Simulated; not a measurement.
# GaCl3: frequency calculation

- system: GaCl3
- method: HF/3-21G, RHF

The geometry was optimised with HF/3-21G. Figures and captions count atoms from 1; the log counts them from 0 in places.

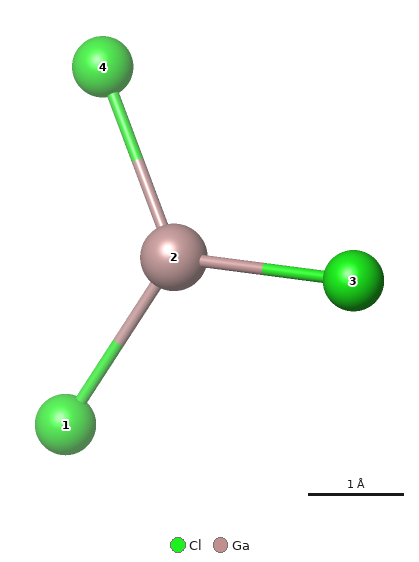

Fig. 1: The input geometry (ball-and-stick view, seen at a tilt; atoms are numbered from 1 in the order of the input). Sticks mark near contacts. Bond lengths as drawn: Cl–Ga 2.19 Å.

### Input
```yaml
crystal:
  periodic: [false, false, false]
  atoms:
    - symbol: Cl
      position_ang: [0.897718, 0.385506, 1.956391]
    - symbol: Ga
      position_ang: [0.013873, -0.015100, -0.005074]
    - symbol: Cl
      position_ang: [-0.094146, -2.067002, -0.758098]
    - symbol: Cl
      position_ang: [-0.761945, 1.636196, -1.213519]
basis:
  gaussian: {orbitals: 3-21G.json}
hamiltonian: {xc: hf}
phonons: {temperatures: {t_min: 298.15, t_max: 298.15, t_step: 1}}
```

Run as:
```bash
dft run run.yaml --threads 1 --pin off --max-ram 3480MiB --events-out events.jsonl --progress --plain --runs-dir runs
```

### What the program printed
```
Functional definition: HF
  name "HF"
  exchange = exact_x
  correlation = 0
693 factors; integrals over basis functions are off by at most 2.0e-4 eV
mean field evaluation 1: about -89413.7717 eV, gradient 1.9e1 eV
mean field evaluation 2: about -89413.7798 eV, gradient 1.9e1 eV
mean field evaluation 4: about -89415.2433 eV, gradient 9.6e-1 eV
mean field evaluation 8: about -89415.2485 eV, gradient 1.5e-5 eV
mean field -89415.24849371 eV, -3285.9497743116 hartree, gradient 5.1e-5 eV, S^2 0.000000; 0 other end points of the search recorded, 0 dependent functions left out
the calculation of the forces begins
reference -89415.24849371 eV, -3285.9497743116 hartree; 41, 41 occupied and 21, 21 virtual orbitals, 693 factors
these checks for a lower state are left out or cut short: stability, starts, cluster_reference, orbital_swaps, neighbouring_geometries, increment
693 factors; integrals over basis functions are off by at most 2.0e-4 eV
mean field evaluation 16: about -89415.2485 eV, gradient 9.4e-7 eV
mean field -89415.24847469 eV, -3285.9497736126 hartree, gradient 1.0e-6 eV, S^2 0.000000; 0 other end points of the search recorded, 0 dependent functions left out
the calculation of the forces begins
reference -89415.24847469 eV, -3285.9497736126 hartree; 41, 41 occupied and 21, 21 virtual orbitals, 693 factors
these checks for a lower state are left out or cut short: stability, starts, cluster_reference, orbital_swaps, neighbouring_geometries, increment
693 factors; integrals over basis functions are off by at most 2.0e-4 eV
mean field -89415.24847452 eV, -3285.9497736063 hartree, gradient 1.0e-6 eV, S^2 0.000000; 0 other end points of the search recorded, 0 dependent functions left out
the calculation of the forces begins
reference -89415.24847452 eV, -3285.9497736063 hartree; 41, 41 occupied and 21, 21 virtual orbitals, 693 factors
these checks for a lower state are left out or cut short: stability, starts, cluster_reference, orbital_swaps, neighbouring_geometries, increment
693 factors; integrals over basis functions are off by at most 2.0e-4 eV
mean field -89415.24843813 eV, -3285.9497722691 hartree, gradient 1.0e-6 eV, S^2 0.000000; 0 other end points of the search recorded, 0 dependent functions left out
the calculation of the forces begins
reference -89415.24843813 eV, -3285.9497722691 hartree; 41, 41 occupied and 21, 21 virtual orbitals, 693 factors
these checks for a lower state are left out or cut short: stability, starts, cluster_reference, orbital_swaps, neighbouring_geometries, increment
693 factors; integrals over basis functions are off by at most 2.0e-4 eV
mean field evaluation 32: about -89415.2388 eV, gradient 1.7e-1 eV
mean field -89415.24843796 eV, -3285.9497722628 hartree, gradient 1.0e-6 eV, S^2 0.000000; 0 other end points of the search recorded, 0 dependent functions left out
the calculation of the forces begins
reference -89415.24843796 eV, -3285.9497722628 hartree; 41, 41 occupied and 21, 21 virtual orbitals, 693 factors
these checks for a lower state are left out or cut short: stability, starts, cluster_reference, orbital_swaps, neighbouring_geometries, increment
693 factors; integrals over basis functions are off by at most 2.0e-4 eV
mean field -89415.24848506 eV, -3285.9497739936 hartree, gradient 1.0e-6 eV, S^2 0.000000; 0 other end points of the search recorded, 0 dependent functions left out
the calculation of the forces begins
reference -89415.24848506 eV, -3285.9497739936 hartree; 41, 41 occupied and 21, 21 virtual orbitals, 693 factors
these checks for a lower state are left out or cut short: stability, starts, cluster_reference, orbital_swaps, neighbouring_geometries, increment
693 factors; integrals over basis functions are off by at most 2.0e-4 eV
mean field -89415.24848511 eV, -3285.9497739956 hartree, gradient 2.2e-6 eV, S^2 0.000000; 0 other end points of the search recorded, 0 dependent functions left out
the calculation of the forces begins
reference -89415.24848511 eV, -3285.9497739956 hartree; 41, 41 occupied and 21, 21 virtual orbitals, 693 factors
these checks for a lower state are left out or cut short: stability, starts, cluster_reference, orbital_swaps, neighbouring_geometries, increment
693 factors; integrals over basis functions are off by at most 2.0e-4 eV
mean field -89415.24846946 eV, -3285.9497734203 hartree, gradient 1.0e-6 eV, S^2 0.000000; 0 other end points of the search recorded, 0 dependent functions left out
the calculation of the forces begins
reference -89415.24846946 eV, -3285.9497734203 hartree; 41, 41 occupied and 21, 21 virtual orbitals, 693 factors
these checks for a lower state are left out or cut short: stability, starts, cluster_reference, orbital_swaps, neighbouring_geometries, increment
693 factors; integrals over basis functions are off by at most 2.0e-4 eV
mean field evaluation 64: about -89415.2485 eV, gradient 5.0e-6 eV
mean field -89415.24846927 eV, -3285.9497734134 hartree, gradient 1.0e-6 eV, S^2 0.000000; 0 other end points of the search recorded, 0 dependent functions left out
the calculation of the forces begins
reference -89415.24846927 eV, -3285.9497734134 hartree; 41, 41 occupied and 21, 21 virtual orbitals, 693 factors
Total energy: -89415.24849371 eV, -3285.9497743116 hartree
Atom 0 at     0.897718     0.385506     1.956391 Å, force     0.000022     0.000010     0.000048 eV/Å
Atom 1 at     0.013873    -0.015100    -0.005074 Å, force    -0.000002    -0.000001    -0.000004 eV/Å
Atom 2 at    -0.094146    -2.067002    -0.758098 Å, force    -0.000002    -0.000046    -0.000017 eV/Å
Atom 3 at    -0.761945     1.636196    -1.213519 Å, force    -0.000017     0.000037    -0.000027 eV/Å
Dipole moment:     0.000000     0.000000     0.000000 e Å
Vibrations: 127.89 127.89 134.99 369.95 470.50 470.50 cm⁻¹, zero-point energy 0.105493 eV
```

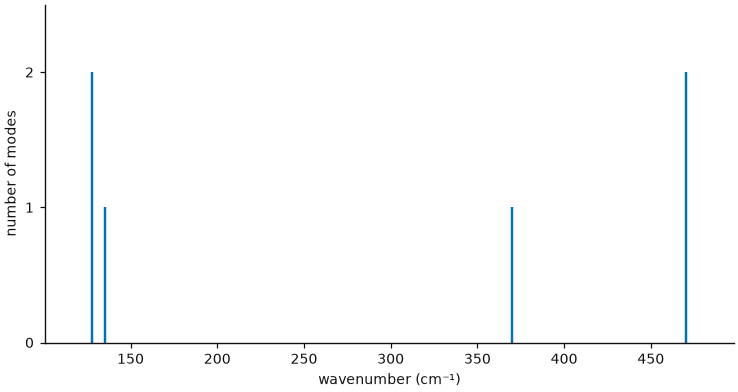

Fig. 2: Harmonic vibrational wavenumbers from the force constants; neighbouring modes closer than 3 cm⁻¹ are counted in one stick. 6 modes from 128 to 470 cm⁻¹, none imaginary.

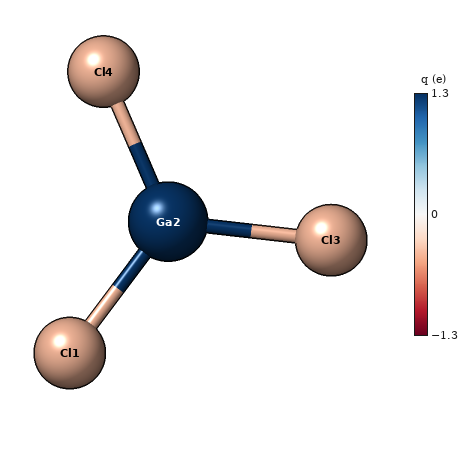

Fig. 3: Mulliken charges, as the colour of each atom (ball-and-stick view, seen on its broad side; atoms are numbered from 1 in the order of the input; Mulliken charges depend strongly on the basis). By element: Cl −0.42 and Ga +1.26 e.

### Summary

```tsv
quantity	value
outcome	converged
total energy	−3285.949774 hartree
basis functions	62
largest force	0.000 eV/Å
zero-point energy	0.003877 hartree
dipole moment	0.00 D
wavenumbers, lowest and highest	128 and 470 cm⁻¹
hardware	1 thread of Intel Xeon @ 2.50GHz (Skylake/Cascade Lake), 16 GiB of memory available, shared host
wall time	11 s
peak memory	0.15 GiB
```
